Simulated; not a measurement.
# BH₆NOSi (SMILES NB(O)[SiH3]): what the fields show

```xyz
10

N    -0.2989    1.5606   -0.5829
B     0.3677    0.3428   -0.3834
O     1.5748    0.1819   -1.0222
Si   -0.4556   -1.0927    0.8077
H     0.0854    2.2908   -1.1686
H    -1.1870    1.7846   -0.1644
H     2.0078   -0.6578   -0.8679
H    -0.6946   -2.3637    0.0494
H    -1.7663   -0.6544    1.3853
H     0.4498   -1.4432    1.9502
```

Method: RKS PBE0-D4/def2-SVPD.

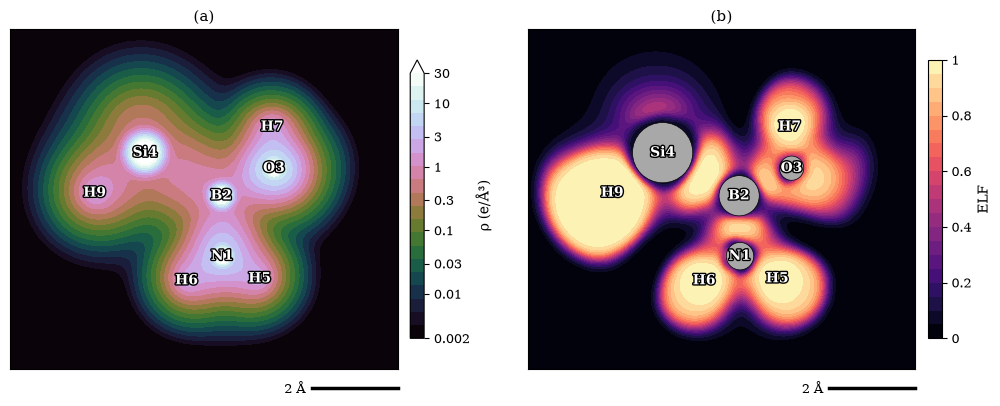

Figure 1. (a) electron density; (b) ELF on the plane of atoms O3, B2 and Si4. Grey discs cover the atomic cores in the ELF map.

Question: Describe what can be read from this map.

Answer:
- The plane passes through N, B, O, Si and H nuclei.
- B–O (1.38 Å): ρ is about 2 e/Å³ halfway; the ELF peaks at about 0.90 between the atoms: a short, strongly polar bond.
- B–N (1.40 Å): ρ is about 1.9 e/Å³ halfway; the ELF peaks at about 0.95 between the atoms, as expected for a short, strongly polar bond.
- Si–B (2.04 Å): ρ is about 0.78 e/Å³ halfway; the ELF peaks at about 1 between the atoms: a covalent bond.
- O–H (0.96 Å): ρ at the midpoint is about 3.8 e/Å³; the ELF climbs to about 1 towards the hydrogen, as it does in any bond to H (an ordinary covalent bond to hydrogen).
- N–H (1.01 Å): ρ at the midpoint is about 2.9 e/Å³; the ELF climbs to about 1 towards the hydrogen; an ordinary covalent bond to hydrogen.
- The ELF also peaks beside O3, away from the bonds: lone-pair regions.

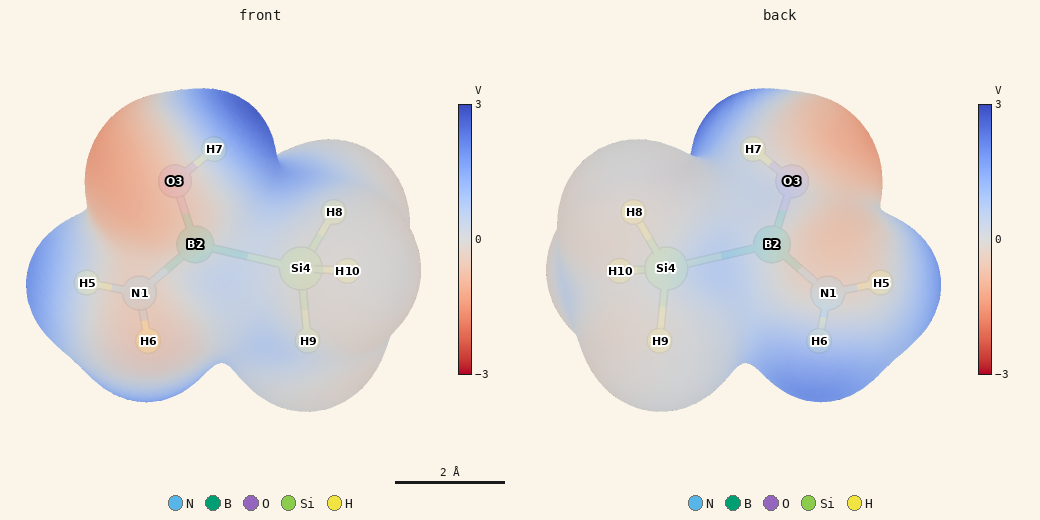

Figure 2. The electrostatic potential painted on the density surface at 0.002 e/bohr³, seen from the front and from behind; the colour scale runs from red (negative) to blue (positive).

Question: Describe the electrostatic potential map.

Answer: The most negative region (about −1.3 V) lies over O3, the most positive (about +2.5 V) over H7. O3 is a likely acceptor of a hydrogen bond.

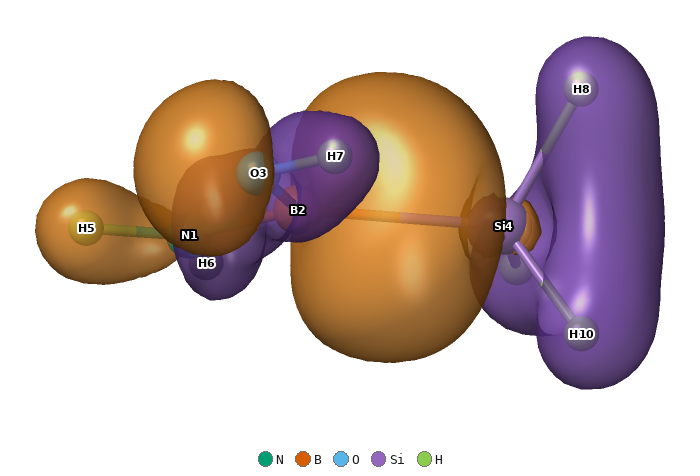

Figure 3. The HOMO at ±0.1 Å⁻³ᐟ² (orange and purple are the two phases), seen from one side.

Question: What is the character of this orbital?

Answer: Its weight (Hirshfeld) is mainly on Si4 (about 35 %), B2 (about 25 %) and O3 (about 15 %). Its energy is −8.01 eV.

Run time: the PBE0-D4/def2-SVPD relaxation behind this (10 atoms in its input) needed 63 s of wall time on 2 threads of Intel Xeon Platinum 8375C (Ice Lake), with a peak memory of 0.32 GiB. Command: `dft run input.yaml --threads 2 --pin off --max-ram 3072MiB --backend cpu --events-out ev --progress --plain --runs-dir out`. The host was shared, and the program was a development build.
